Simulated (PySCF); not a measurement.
**C6H14O (SMILES CC(C)OC(C)C): density, localisation and related maps**

Input file:

```
{"job": {"xc": "wB97X-D", "basis": "pcSseg-1", "solvent": "chloroform", "kind": "nmr", "pop": true}, "charge": 0, "multiplicity": 1}
C     -1.920007     0.633183     0.852219
C     -1.167917    -0.303693    -0.082249
C     -1.965909    -0.642005    -1.325782
O      0.040101     0.285924    -0.512682
C      1.144890     0.148076     0.354849
C      2.056541     1.333373     0.106882
C      1.847187    -1.182071     0.122697
H     -2.861746     0.179985     1.196745
H     -1.319978     0.877425     1.741926
H     -2.154421     1.574115     0.330792
H     -0.949087    -1.246025     0.460434
H     -2.170048     0.274636    -1.900652
H     -2.926089    -1.112404    -1.067102
H     -1.397101    -1.327430    -1.970340
H      0.798273     0.187794     1.407703
H      1.520971     2.274583     0.297401
H      2.945708     1.293730     0.753553
H      2.388293     1.337538    -0.943044
H      2.708248    -1.300783     0.797910
H      1.166440    -2.029699     0.294663
H      2.206736    -1.239309    -0.916392
```

Launched as:

```sh
OMP_NUM_THREADS=1 python ens_run.py task.json out
```

Geometry: PBE0-D3(BJ)/def2-SVP.

Computed with PySCF 2.14.0, wB97X-D/pcSseg-1, SCF density, in a chloroform solvent model, non-relativistic.

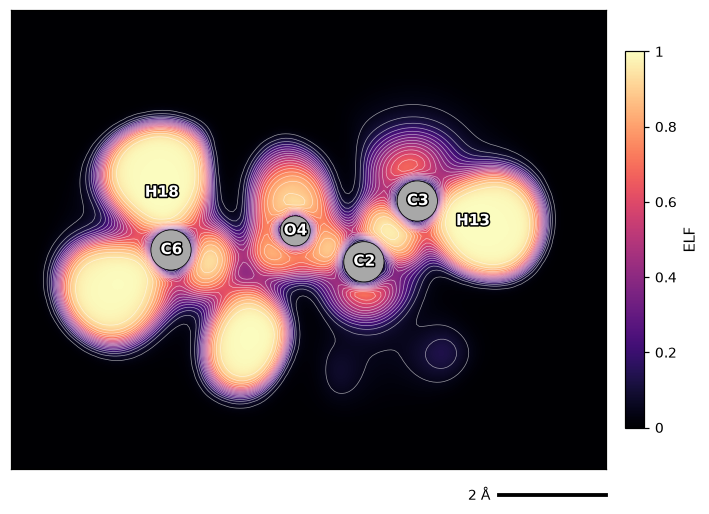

Figure 1. Electron localisation function on the plane of atoms C3, C2 and O4. Grey discs cover the atomic cores.

### Read the bonding off the picture.

The section cuts through C, O and H sites. C–O (1.41 Å): the ELF peaks at about 0.90 between the atoms, as expected for a polar covalent bond. C–C (1.52 Å): the ELF peaks at about 0.95 between the atoms: a shared electron pair. C–H (1.10 Å): the ELF climbs to about 1 towards the hydrogen, as it does in any bond to H; a covalent bond by its length. The ELF also peaks beside O4, away from the bonds: lone-pair regions.

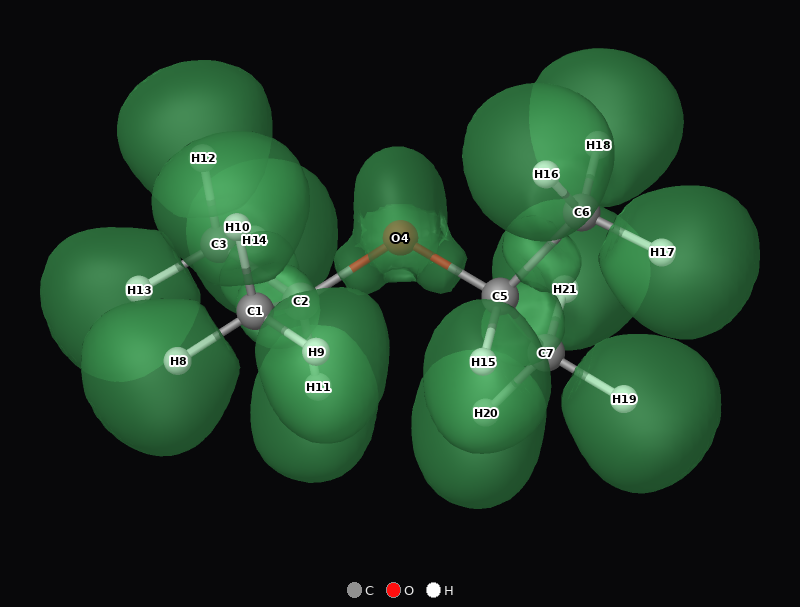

Figure 2. Isosurface of the electron localisation function at 0.75 (green), seen from one side. Only the valence region is drawn (cores and ρ < 0.01 e/Å³ removed).

### Where are the electrons localised?

The ELF exceeds this value in four regions between bonded C–C atoms (shared pairs), 14 regions around hydrogen nuclei and one region on O in which the atom's valence shell and bonds are merged.

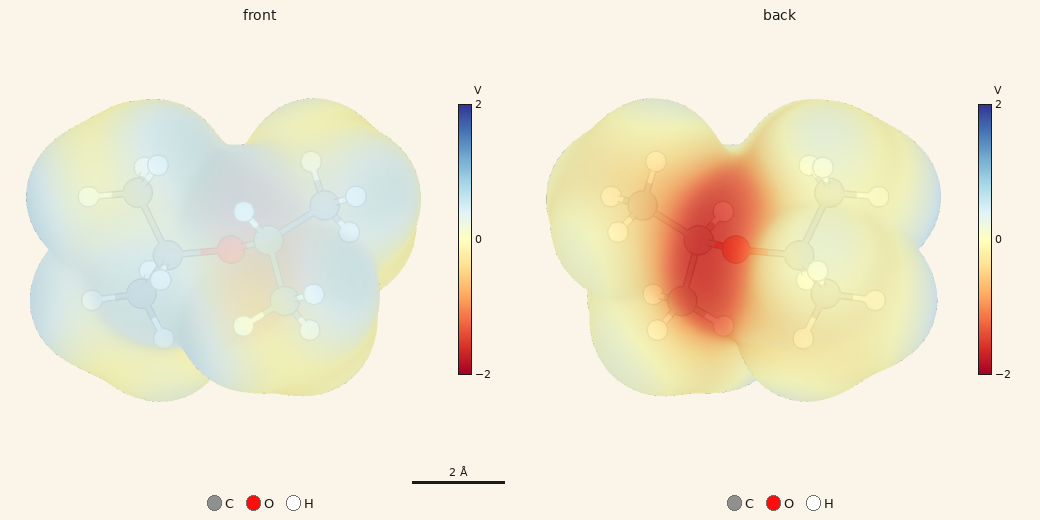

Figure 3. The molecular electrostatic potential painted on the density surface at 0.001 e/bohr³, seen from the front and from behind; red is negative and blue positive.

### Where is the surface potential most negative and most positive?

The most negative region (about −1.6 V, or −37 kcal/mol for a unit charge) lies over O4, the most positive (about +0.5 V, or +12 kcal/mol for a unit charge) over the H atoms. O4 is a likely acceptor of a hydrogen bond.

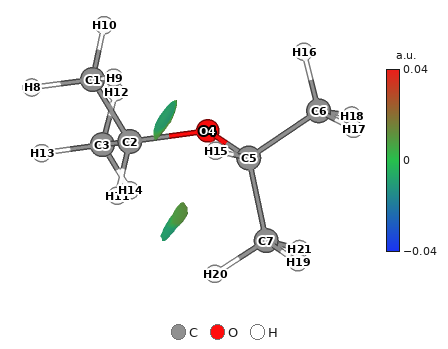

Figure 4. Non-covalent interaction (NCI) plot: the surface where the reduced density gradient is 0.5, for densities under 0.05 a.u., coloured by sign(λ₂)ρ; seen at a tilt.

### Identify the weak interactions.

Near H15, H9 and C1: mostly steric crowding (olive to red); near H11, H20 and C7: mostly steric crowding (olive to red).

Run time: the wB97X-D/pcSseg-1 NMR shielding run behind this (21 atoms in its input) took 25 s (wall time) on one thread of AMD EPYC 9B45, with a peak memory of 1.1 GiB. The host was shared with other jobs, which can slow a run.
